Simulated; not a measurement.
## AlGa₇O₁₂: geometry relaxation (part 1 of 2)

AlGa₇O₁₂ (20 atoms in the cell), computed with DFT PBEsol, scalar-relativistic, plane waves, PAW, no spin polarisation.

The structure was built on a prototype by a generator; it need not be a known phase. Figures and captions count atoms from 1; the log counts them from 0 in places.

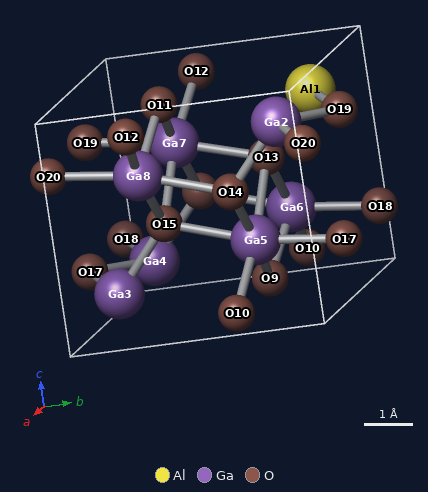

*The starting structure (ball-and-stick view of the cell of the calculation, seen slightly off an axis; atoms are numbered from 1 in the order of the input).*

The input
```yaml
crystal:
  lattice:
    - [0.0002389329, 6.0691820911, 3.70227e-05]
    - [-6.1167400595, 1.5170553021, -0.0127364853]
    - [-1.3763432771, 3.034570837, 5.6199952073]
  atoms:
    - { symbol: Al, position: [0.1484738236, 0.818286528, 0.7943270656] }
    - { symbol: Ga, position: [0.6470542865, 0.8219347492, 0.7941249233] }
    - { symbol: Ga, position: [0.8527977301, 0.1810712532, 0.2034012285] }
    - { symbol: Ga, position: [0.3524744903, 0.1800998408, 0.2056543726] }
    - { symbol: Ga, position: [0.6736579273, 0.6824694768, 0.3138371247] }
    - { symbol: Ga, position: [0.1710997115, 0.6833482622, 0.3135188026] }
    - { symbol: Ga, position: [0.3273621366, 0.317601183, 0.6852855835] }
    - { symbol: Ga, position: [0.8292695565, 0.314835527, 0.6853232291] }
    - { symbol: O, position: [0.5273428658, 0.6704466804, 0.1097913835] }
    - { symbol: O, position: [0.0308795299, 0.6766855669, 0.1001294222] }
    - { symbol: O, position: [0.4738519835, 0.3264709149, 0.8903255867] }
    - { symbol: O, position: [0.9708889275, 0.3332222524, 0.8903680657] }
    - { symbol: O, position: [0.3014170459, 0.6566571162, 0.5702295531] }
    - { symbol: O, position: [0.8052716732, 0.6541300739, 0.5614481183] }
    - { symbol: O, position: [0.6946837796, 0.3457348142, 0.4377144133] }
    - { symbol: O, position: [0.1947405862, 0.347947287, 0.4366528437] }
    - { symbol: O, position: [0.6197283849, 0.0071102728, 0.2576328081] }
    - { symbol: O, position: [0.1189435314, 0.0077215812, 0.2577393956] }
    - { symbol: O, position: [0.3715410892, 0.9877208941, 0.7463971061] }
    - { symbol: O, position: [0.8885209405, 0.9865057259, 0.7460989741] }
basis:
  ecutwfc: 420
kpoints:
  mp_grid: { grid: [6, 6, 6] }
hamiltonian:
  xc: pbesol
scf:
  occupations: { method: gaussian, width: 0.02 }
output:
  forces: true
  stress: true
  eigenvalues: true
relax:
  adjacent_minimum: "off"
  f_tol: 0.005
  max_steps: 80
  cell: { stress_tol: 0.05 }
```

Run as:
```bash
dft run input.yaml --threads 8 --pin off --max-ram 22528MiB --backend cpu --events-out ev --progress --plain --runs-dir out
```

Log
```
Engine: dft, aarch64-unknown-linux-gnu
Pseudopotentials: kind: paw
Pseudopotential: Al, paw, valence charge 3, recommended cutoff 420 eV (normal), Al.paw
Pseudopotential: Ga, paw, valence charge 13, recommended cutoff 420 eV (normal), Ga.paw
Pseudopotential: O, paw, valence charge 6, recommended cutoff 420 eV (normal), O.paw
Functional definition: PBEsol
  exchange = pbesol_x
  correlation = pbesol_c
Crystal: 20 atoms, lattice volume = 208.742 Å³
Basis set: ecut = 420 eV, 4075 PW (Γ), exchange–correlation on 90×90×90 points (8 copies of the dense FFT grid, shifted against one another)
Bands: 103, of which v1, the nominal top of the filled ones, is band 83 counted from 1 (82 counted from 0)
Symmetry: 1 space group operations
Space group: P1 (ITA 1), of the structure as read, at distance tolerance 5.9e-5 Å
k-points: 112 of 216 (time reversal used)
Non-local potential: Al, projectors of the file, l = 0: 2, l = 1: 2, l = 2: 1
Non-local potential: Ga, projectors of the file, l = 0: 2, l = 1: 2, l = 2: 3, l = 3: 1
Non-local potential: O, projectors of the file, l = 0: 2, l = 1: 2, l = 2: 1
PAW form: soft (Blöchl's): semilocal exchange-correlation on the pseudo side does not see the compensation charge
PAW frozen core: Al, regenerated for the run's functional, and the local potential with it (the file was generated under x = pbe(κ = 0.804, μ = 0.2195149727645171), c = pbe(β = 0.06672455060314922))
PAW frozen core: Ga, regenerated for the run's functional, and the local potential with it (the file was generated under x = pbe(κ = 0.804, μ = 0.2195149727645171), c = pbe(β = 0.06672455060314922))
PAW frozen core: O, regenerated for the run's functional, and the local potential with it (the file was generated under x = pbe(κ = 0.804, μ = 0.2195149727645171), c = pbe(β = 0.06672455060314922))
PAW one-centre angular grid: Al, 110 points (default); XC on 64 Gauss nodes
PAW one-centre angular grid: Ga, 590 points (default); XC on 64 Gauss nodes
PAW one-centre angular grid: O, 110 points (default); XC on 64 Gauss nodes
Initial density: superposition of atomic densities (neutral atoms: chi_scale 0, normalization atom), corrected by the library's trained network
Initial wavefunctions: pseudopotential atomic-orbital guess
Functional: x = pbesol(κ = 0.804, μ = 0.12345679012345678), c = pbesol(β = 0.046)
SCF iter   1: F=—  HF=-33467.798034 eV  |F-HF|=—  |Δ(HF+E_count)|=         —  Δρ=1.62e-2  dr2=4.24e-1  ethr=1.77e-3  ⟨swp⟩=6.0  Hψ=43147  notcnv=0  defer=256
preconditioner: auto → Resta (q_TF=auto, 2.626 Å⁻¹)  ε∞=4.6  [insulator: Δε(μ)=2.351 eV  Ē_g=17.514 eV  σ=0.020 eV  W_gap=1.00  n_scr=66 (ndim 8)  ℏωp=33.1 eV  f_vac=0.009  D(μ)=0.00/eV (n_scr^D=0)  ε∞_Penn≈4.6]
SCF iter   2: F=—  HF=-33467.687818 eV  |F-HF|=—  |Δ(HF+E_count)|=   1.10e-1  Δρ=5.29e-3  dr2=5.53e-2  ethr=2.55e-4  ⟨swp⟩=2.0  Hψ=15751  notcnv=0  defer=1511
SCF iter   3: F=—  HF=-33467.674733 eV  |F-HF|=—  |Δ(HF+E_count)|=   1.31e-2  Δρ=1.25e-3  dr2=1.67e-3  ethr=3.33e-5  ⟨swp⟩=2.0  Hψ=18503  notcnv=0  defer=1511
SCF iter   4: F=—  HF=-33467.674763 eV  |F-HF|=—  |Δ(HF+E_count)|=   2.92e-5  Δρ=3.96e-4  dr2=3.11e-4  ethr=1.01e-6  ⟨swp⟩=2.7  Hψ=20661  notcnv=0  defer=1511
SCF iter   5: F=—  HF=-33467.674615 eV  |F-HF|=—  |Δ(HF+E_count)|=   1.47e-4  Δρ=9.66e-5  dr2=1.89e-5  ethr=1.87e-7  ⟨swp⟩=2.0  Hψ=17801  notcnv=0  defer=1511
SCF iter   6: F=—  HF=-33467.674543 eV  |F-HF|=—  |Δ(HF+E_count)|=   7.24e-5  Δρ=3.82e-5  dr2=2.47e-6  ethr=1.14e-8  ⟨swp⟩=2.0  Hψ=19315  notcnv=0  defer=1511
SCF iter   7: F=—  HF=-33467.674543 eV  |F-HF|=—  |Δ(HF+E_count)|=   3.49e-7  Δρ=1.41e-5  dr2=2.79e-7  ethr=1.49e-9  ⟨swp⟩=2.0  Hψ=17940  notcnv=0  defer=1511
SCF iter   8: F=-33467.674543 eV  HF=-33467.674543 eV  |F-HF|=4.13e-9  |Δ(HF+E_count)|=   2.31e-7  Δρ=4.19e-6  dr2=3.47e-8  ethr=6.02e-11  ⟨swp⟩=11.0  Hψ=56612  notcnv=0
SCF 1 converged in 8 iterations: F = -33467.674543 eV  dr2 = 3.47e-8
  greatest PAW one-centre occupation: 0.998 electrons in one spin orbital (limit 2), on the Ga atom at site 6 (counted from 0), in its partial waves of l = 2
relax step   1: F+E_penalty+E_count = -33467.67454291 eV  Δ(F+E_penalty+E_count) = +0.000e0 eV  max|allowed force component| = 3.061e-2 eV/Å  Δτ_max = 0.0000 Å  P = +0.003 GPa  Ω = 208.742 Å³  (8 SCF iters, dr2 threshold 1.00e-7 eV, accepted)
Crystal: 20 atoms, lattice volume = 208.754 Å³
Initial density: handed on by an earlier stage of this run
Initial wavefunctions: those handed on with the density
iter 1 solved again at ethr=4.33e-9 eV; its pass at ethr=3.10e-3 eV (dr2=7.18e-6 eV) is discarded
SCF iter   1: F=—  HF=-33467.674540 eV  |F-HF|=—  |Δ(HF+E_count)|=         —  Δρ=1.01e-4  dr2=7.20e-6  ethr=4.33e-9  ⟨swp⟩=2.1  Hψ=35249  notcnv=0
preconditioner: auto → Resta (q_TF=auto, 2.626 Å⁻¹)  ε∞=4.6  [insulator: Δε(μ)=2.484 eV  Ē_g=17.553 eV  σ=0.020 eV  W_gap=1.00  n_scr=66 (ndim 8)  ℏωp=33.1 eV  f_vac=0.006  D(μ)=0.00/eV (n_scr^D=0)  ε∞_Penn≈4.6]
SCF iter   2: F=—  HF=-33467.674505 eV  |F-HF|=—  |Δ(HF+E_count)|=   3.50e-5  Δρ=4.90e-5  dr2=1.70e-6  ethr=4.33e-9  ⟨swp⟩=2.1  Hψ=19539  notcnv=0
SCF iter   3: F=—  HF=-33467.674505 eV  |F-HF|=—  |Δ(HF+E_count)|=   2.80e-7  Δρ=5.14e-6  dr2=6.13e-8  ethr=1.02e-9  ⟨swp⟩=3.0  Hψ=24235  notcnv=0
iter 4 did not close the SCF: its close was put off for the readings that it lacked (scf_convergence_deferred on its scf_iter line)
SCF iter   4: F=-33467.674505 eV  HF=-33467.674505 eV  |F-HF|=2.05e-8  |Δ(HF+E_count)|=   1.35e-8  Δρ=2.71e-6  dr2=1.48e-8  ethr=3.69e-11  ⟨swp⟩=2.0  Hψ=19116  notcnv=0
iter 5 did not close the SCF: its close was put off for the readings that it lacked (scf_convergence_deferred on its scf_iter line)
SCF iter   5: F=-33467.674505 eV  HF=-33467.674505 eV  |F-HF|=1.75e-9  |Δ(HF+E_count)|=   7.44e-9  Δρ=8.48e-7  dr2=2.28e-9  ethr=8.92e-12  ⟨swp⟩=2.0  Hψ=19401  notcnv=0
SCF iter   6: F=-33467.674505 eV  HF=-33467.674505 eV  |F-HF|=7.28e-12  |Δ(HF+E_count)|=  4.66e-10  Δρ=2.85e-7  dr2=3.27e-10  ethr=1.37e-12  ⟨swp⟩=2.2  Hψ=36593  notcnv=0
SCF 2 converged in 6 iterations: F = -33467.674505 eV  dr2 = 3.27e-10
relax step   2: F+E_penalty+E_count = -33467.67450515 eV  Δ(F+E_penalty+E_count) = +3.776e-5 eV  max|allowed force component| = 2.016e-2 eV/Å  Δτ_max = 0.0006 Å  P = -0.001 GPa  Ω = 208.754 Å³  energy of the carried Pulay correction = -5.975e-5 eV  (6 SCF iters, dr2 threshold 5.85e-8 eV, accepted)
Crystal: 20 atoms, lattice volume = 208.763 Å³
iter 1 solved again at ethr=5.61e-9 eV; its pass at ethr=3.10e-3 eV (dr2=9.31e-6 eV) is discarded
SCF iter   1: F=—  HF=-33467.674512 eV  |F-HF|=—  |Δ(HF+E_count)|=         —  Δρ=1.05e-4  dr2=9.49e-6  ethr=5.61e-9  ⟨swp⟩=2.4  Hψ=38435  notcnv=0
preconditioner: auto → Resta (q_TF=auto, 2.626 Å⁻¹)  ε∞=4.6  [insulator: Δε(μ)=2.485 eV  Ē_g=17.553 eV  σ=0.020 eV  W_gap=1.00  n_scr=66 (ndim 8)  ℏωp=33.1 eV  f_vac=0.006  D(μ)=0.00/eV (n_scr^D=0)  ε∞_Penn≈4.6]
SCF iter   2: F=—  HF=-33467.674477 eV  |F-HF|=—  |Δ(HF+E_count)|=   3.50e-5  Δρ=4.90e-5  dr2=2.08e-6  ethr=5.61e-9  ⟨swp⟩=2.1  Hψ=19678  notcnv=0
SCF iter   3: F=—  HF=-33467.674477 eV  |F-HF|=—  |Δ(HF+E_count)|=   4.06e-7  Δρ=5.17e-6  dr2=5.97e-8  ethr=1.25e-9  ⟨swp⟩=2.0  Hψ=19230  notcnv=0
iter 4 did not close the SCF: its close was put off for the readings that it lacked (scf_convergence_deferred on its scf_iter line)
SCF iter   4: F=-33467.674477 eV  HF=-33467.674477 eV  |F-HF|=1.32e-8  |Δ(HF+E_count)|=   2.03e-8  Δρ=2.32e-6  dr2=9.99e-9  ethr=3.59e-11  ⟨swp⟩=2.0  Hψ=19532  notcnv=0
iter 5 did not close the SCF: its close was put off for the readings that it lacked (scf_convergence_deferred on its scf_iter line)
SCF iter   5: F=-33467.674477 eV  HF=-33467.674477 eV  |F-HF|=3.90e-9  |Δ(HF+E_count)|=   3.69e-9  Δρ=1.00e-6  dr2=2.12e-9  ethr=6.02e-12  ⟨swp⟩=2.0  Hψ=19991  notcnv=0
SCF iter   6: F=-33467.674477 eV  HF=-33467.674477 eV  |F-HF|=2.18e-11  |Δ(HF+E_count)|=   1.43e-9  Δρ=2.82e-7  dr2=3.24e-10  ethr=1.28e-12  ⟨swp⟩=2.8  Hψ=41875  notcnv=0
SCF 3 converged in 6 iterations: F = -33467.674477 eV  dr2 = 3.24e-10
relax step   3: F+E_penalty+E_count = -33467.67447653 eV  Δ(F+E_penalty+E_count) = +2.862e-5 eV  max|allowed force component| = 2.768e-3 eV/Å  Δτ_max = 0.0007 Å  P = +0.000 GPa  Ω = 208.763 Å³  energy of the carried Pulay correction = -1.040e-4 eV  (6 SCF iters, dr2 threshold 2.54e-8 eV, accepted)
Initial wavefunctions: pseudopotential atomic-orbital guess (no wavefunctions were taken with the density)
iter 1 solved again at ethr=3.52e-8 eV; its pass at ethr=3.10e-3 eV (dr2=5.85e-5 eV) is discarded
SCF iter   1: F=—  HF=-33467.674645 eV  |F-HF|=—  |Δ(HF+E_count)|=         —  Δρ=7.79e-6  dr2=4.05e-9  ethr=3.52e-8  ⟨swp⟩=4.2  Hψ=78672  notcnv=0  defer=1
eigensolver tolerance schedule: the retry pair's looser diagonalisation over-reported the residual by 14454.94 of it (diagonalisation noise at 0.20 of the residual, at the tolerance the schedule requests for it); recorded, not acted on — ethr = c·dr2/N_el stays at c = 1.0e-1
SCF iter   2: F=—  HF=-33467.674558 eV  |F-HF|=—  |Δ(HF+E_count)|=   8.61e-5  Δρ=3.96e-6  dr2=1.15e-9  ethr=2.44e-12  ⟨swp⟩=3.0  Hψ=27374  notcnv=0  defer=1
iter 3 did not close the SCF: its close was put off for the readings that it lacked (scf_convergence_deferred on its scf_iter line)
SCF iter   3: F=-33467.674559 eV  HF=-33467.674559 eV  |F-HF|=1.27e-8  |Δ(HF+E_count)|=   1.19e-7  Δρ=1.24e-6  dr2=1.60e-10  ethr=1.00e-12  ⟨swp⟩=1.0  Hψ=11510  notcnv=0  defer=1
iter 4 did not close the SCF: its close was put off for the readings that it lacked (scf_convergence_deferred on its scf_iter line)
SCF iter   4: F=-33467.674559 eV  HF=-33467.674559 eV  |F-HF|=0.00e0  |Δ(HF+E_count)|=   1.27e-8  Δρ=6.12e-8  dr2=1.12e-11  ethr=1.00e-12  ⟨swp⟩=1.0  Hψ=11509  notcnv=0  defer=1
iter 5 did not close the SCF: its close was put off for the readings that it lacked (scf_convergence_deferred on its scf_iter line)
SCF iter   5: F=-33467.674559 eV  HF=-33467.674559 eV  |F-HF|=1.46e-11  |Δ(HF+E_count)|=  1.46e-11  Δρ=4.05e-8  dr2=3.62e-12  ethr=1.00e-12  ⟨swp⟩=1.0  Hψ=11509  notcnv=0  defer=1
iter 6 did not close the SCF: its close was put off for the readings that it lacked (scf_convergence_deferred on its scf_iter line)
SCF iter   6: F=-33467.674559 eV  HF=-33467.674559 eV  |F-HF|=0.00e0  |Δ(HF+E_count)|=  1.46e-11  Δρ=1.61e-8  dr2=8.15e-13  ethr=1.00e-12  ⟨swp⟩=1.0  Hψ=11509  notcnv=0  defer=1
SCF iter   7: F=-33467.674559 eV  HF=-33467.674559 eV  |F-HF|=0.00e0  |Δ(HF+E_count)|=  1.46e-11  Δρ=4.26e-9  dr2=4.00e-14  ethr=1.00e-12  ⟨swp⟩=1.6  Hψ=25030  notcnv=0
SCF 4 converged in 7 iterations: F = -33467.674559 eV  dr2 = 4.00e-14
relax step   4: F+E_penalty+E_count = -33467.67455862 eV  Δ(F+E_penalty+E_count) = -8.209e-5 eV  max|allowed force component| = 2.763e-3 eV/Å  Δτ_max = 0.0000 Å  P = +0.001 GPa  Ω = 208.763 Å³  stress off target by 1.98e-2 GPa  SCF on the basis re-selected at this cell (its energy is not comparable with the rows above)  (7 SCF iters)
```

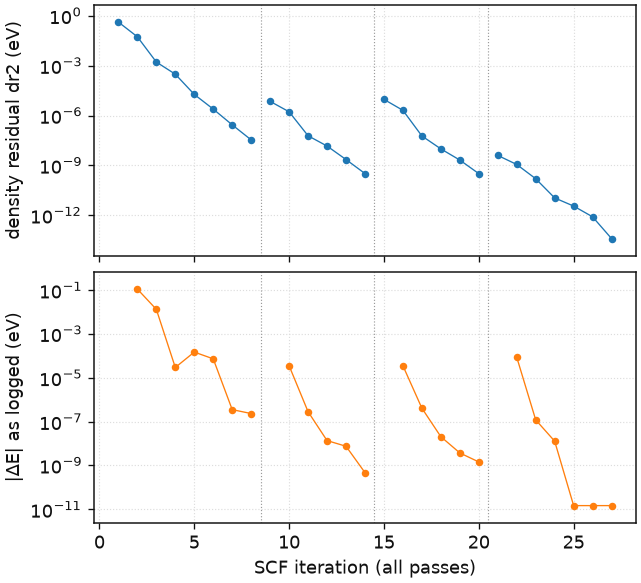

*Convergence of the self-consistent field: density residual dr2 and size of the energy change against the SCF iteration. The dotted lines part the SCF passes of the relaxation: geometry steps, rejected trials and re-solves on a re-selected basis.*

The passes take 8, 6, 6 and 7 iterations.

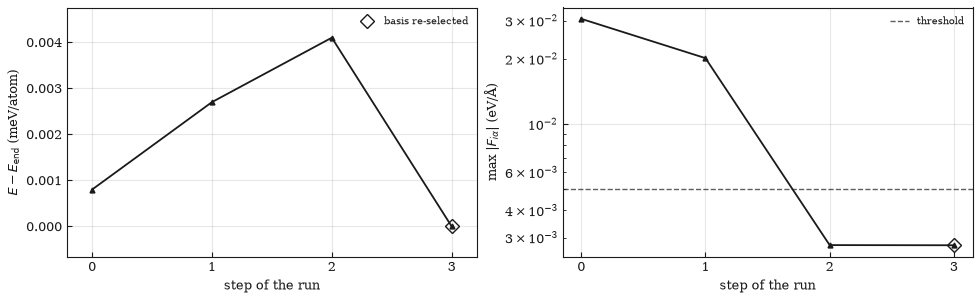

*Progress of the relaxation, step by step (the first geometry is step 0 here and step 1 in the log).*

No atom moves by more than 0.005 Å. The lattice vectors keep their values. The space group stays P1 (No. 1). Over 2 geometry steps the energy rises by next to nothing (0.0 meV per atom). The largest force component goes from 0.031 to 0.0028 eV/Å. The pressure goes from 0.00 to 0.00 GPa. A last SCF at the same geometry on a re-selected plane-wave basis shifts the energy by next to nothing (0.0 meV per atom). (Atoms are counted from 1 in the order of the input.)

```
basis re-selected at this cell: Δ(F+E_penalty+E_count) = -8.209e-5 eV, ΔP = +0.001 GPa vs the last step (what re-selecting the basis moved, of the pressure what is left beyond the Pulay correction that the steps carried, after the strain that the cell walked since its last selection, with what the two solves' SCF thresholds leave and, on support functions, any second-order correction that the steps lacked; it is no measure of the basis error at this ecutwfc). This SCF's stress stands 1.98e-2 GPa from its target on what of the cell is left free (relax.cell.stress_tol is 5.00e-2 GPa) and its largest allowed force component is 2.76e-3 eV/Å (relax.f_tol is 5.00e-3 eV/Å): within both
SCF converged after 7 iterations
Free energy (F): -33467.674559 eV
Harris-Foulkes:  -33467.674559 eV  (|F-HF|=0.00e0)
Internal energy: -33467.674559 eV  (E = F + TS)
E sigma→0 (E₀):  -33467.674559 eV
Fermi energy:    8.988167 eV
--- Per-component energies (eV) ---
  E_band       = -211.612807
  E_kinetic    = 2944.481715
  E_local      = -17144.737458  (includes V_loc(G=0)·N_el)
  E_nonlocal   = 3630.122116
  E_hartree    = 7664.619980
  E_xc         = -1383.117854
  E_vxc        = -1547.611651  (∫ρ·V_xc dr)
  E_paw        = -15996.902075  (= ΣΔE_a)
  E_vpaw       = -3423.136200  (= ΣTr[D̂ρ^β])
  E_aug_tail   = 0.028715  (compensation charges beyond the density's cutoff)
  E_ewald      = -13188.653136
  E_core_change = 6.483439  (= ΣΔE_core)
  E_smearing   = -0.000000  (= −TS)
  E_closure    = -0.000000  (closes the sum)
  Σ components = -33467.674559   (vs F -33467.674559, Δ=0.00e0)
--- Forces (eV/Å), atoms counted from 1 ---
  atom   1  Al     0.00022719     0.00024915     0.00011254
  atom   2  Ga     0.00015762    -0.00017937     0.00079180
  atom   3  Ga     0.00120391    -0.00014519     0.00017193
  atom   4  Ga     0.00093917     0.00016466     0.00084371
  atom   5  Ga     0.00097393    -0.00215176     0.00251744
  atom   6  Ga     0.00041196     0.00237022     0.00276275
  atom   7  Ga     0.00015331    -0.00026345     0.00139798
  atom   8  Ga     0.00123175     0.00026797    -0.00089835
  atom   9  O      0.00059611    -0.00002551    -0.00070364
  atom  10  O      0.00020500    -0.00011366    -0.00062090
  atom  11  O     -0.00052803    -0.00044071    -0.00014708
  atom  12  O     -0.00066285     0.00029464    -0.00059257
  atom  13  O     -0.00040567    -0.00014493    -0.00169122
  atom  14  O      0.00006590     0.00019454    -0.00159934
  atom  15  O     -0.00093110     0.00109967     0.00007322
  atom  16  O     -0.00038633    -0.00125249    -0.00012804
  atom  17  O     -0.00107961     0.00057637    -0.00071231
  atom  18  O     -0.00050657    -0.00061461    -0.00037126
  atom  19  O     -0.00068290     0.00010135    -0.00080492
  atom  20  O     -0.00098302     0.00001301    -0.00040054
  max |Σ_I F_I| component: 1.20e-6 eV/Å
--- Stress (GPa, compression-positive) ---
        0.009852      -0.001195      -0.010362
       -0.001195      -0.015779      -0.000553
       -0.010367      -0.000553       0.009008
  P = ⅓ Tr σ = 0.0010 GPa (0.010 kbar)
--- Band table (eV; the first three rows and the last of 112) ---
```

Time and hardware: the PBEsol cell relaxation behind this (20 atoms in its input) took 2.8 min on 8 threads of Arm Neoverse V2, with a peak memory of 2.2 GiB. The host was shared with other jobs. The program was a development build.
